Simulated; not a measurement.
# CHO2 (charge -1): ladder of basis sets in Python

A script is to give a ladder of basis sets; the system is CHO2 (charge -1). SMILES: O=C[O-].

Computed with an electronic-structure code, driven from Python. The levels of theory stand in the script.

## Step 1: The system

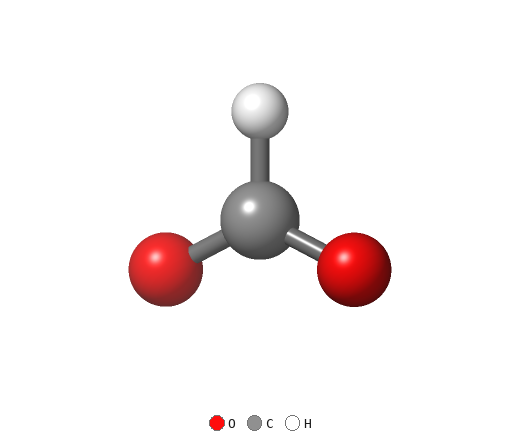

The structure that the script starts from, seen from a chosen angle (oxygen red, carbon grey, hydrogen white).

The script holds or builds the structure itself.

## Step 2: The script

Input file basis.py:

```python
"""Basis-set convergence for CHO2(-)."""

import dft as az

GEOMETRY = """
O    -1.03260   -0.73940    0.00330
C     0.00430   -0.02410   -0.00010
O     1.22450   -0.33710   -0.00650
H    -0.19620    1.10060    0.00330
"""

cho2 = az.Crystal.molecule()
for line in GEOMETRY.strip().splitlines():
    symbol, *xyz = line.split()
    cho2 = cho2.atom(symbol, [float(v) for v in xyz])

calc = cho2.calculation().correlation("mp2").charge(-1)

energies = {}
for basis in ["cc-pVDZ", "cc-pVTZ"]:
    report = calc.basis(gaussian=basis).run(threads=1).report
    size = report["n_frozen"] + report["n_occupied"][0] + report["n_virtual"][0]
    energies[basis] = (report["reference_energy_ev"] / 27.211386246, report["free_energy_ev"] / 27.211386246)
    print(f"{basis:14s} {size:4d} orbitals  reference {energies[basis][0]:14.6f} Ha  total {energies[basis][1]:14.6f} Ha")

# correlation energy at the basis limit from E(X) = E + A / X^3
small, large = (energies[b][1] - energies[b][0] for b in ("cc-pVDZ", "cc-pVTZ"))
limit = (3 ** 3 * large - 2 ** 3 * small) / (3 ** 3 - 2 ** 3)
print(f"correlation energy: {small:.6f} and {large:.6f} Ha, extrapolated {limit:.6f} Ha")
print(f"share caught by the larger set: {100 * large / limit:.1f} %")
```

## Step 3: The calls as engine input

The engine receives this input (first run):

```yaml
crystal:
  periodic: [false, false, false]
  atoms:
    - { symbol: O, position_ang: [-1.0326, -0.7394, 0.0033] }
    - { symbol: C, position_ang: [0.0043, -0.0241, -0.0001] }
    - { symbol: O, position_ang: [1.2245, -0.3371, -0.0065] }
    - { symbol: H, position_ang: [-0.1962, 1.1006, 0.0033] }
basis:
  gaussian:
    orbitals: cc-pVDZ
total_charge: -1.0
correlation:
  method: mp2
```

## Step 4: Launch

Run with:

```bash
$ python basis.py
```

Output:

```text
cc-pVDZ          47 orbitals  reference    -188.193474 Ha  total    -188.694684 Ha
cc-pVTZ         104 orbitals  reference    -188.261430 Ha  total    -188.900358 Ha
correlation energy: -0.501210 and -0.638928 Ha, extrapolated -0.696915 Ha
share caught by the larger set: 91.7 %
```

Wall time 1.7 s (1 thread of AMD EPYC 7R43 (Zen 3), shared host); peak memory 0.19 GiB.

## Step 5: Inputs of later runs

The engine's inputs for the other runs:

Run 2, against run 1:

```diff
@@ -10 +10 @@
-    orbitals: cc-pVDZ
+    orbitals: cc-pVTZ
```

## Step 6: The runs side by side

From the records of these 2 runs:

| run | basis | energy (eV) | iterations in all | CPU time (s) |
| --- | --- | --- | --- | --- |
| 1 | cc-pVDZ | -5134.6439 | 11 | 0.21 |
| 2 | cc-pVTZ | -5140.2406 | 11 | 0.93 |

Correlation energies (total less mean field):

```csv
basis,correlation (eV),share of the last,miss against the last (eV),CPU time (s)
cc-pVDZ,-13.639,78.4 %,+3.747,0.21
cc-pVTZ,-17.386,100.0 %,+0.000,0.93
```

## Step 7: What came out

| quantity | value |
| --- | --- |
| extrapolated correlation energy | -0.696915 Ha |
| runs compared | 2 |
| correlation energy, last run | -17.386 eV |

What this shows: Against cc-pVDZ: cc-pVTZ -205.7 mHa. The last step alone is -205.67 mHa. The drop along the ladder measures the basis error, and is no property of the molecule. The geometry is a force-field or estimated start, not a minimum of this method, and the last set is no limit. Much of the fall in a total is atomic energy, which cancels in bond and reaction energies. Inner cores stay frozen, so this is valence correlation. An extrapolation from small basis sets is rough. Anions want diffuse functions, which this basis lacks.
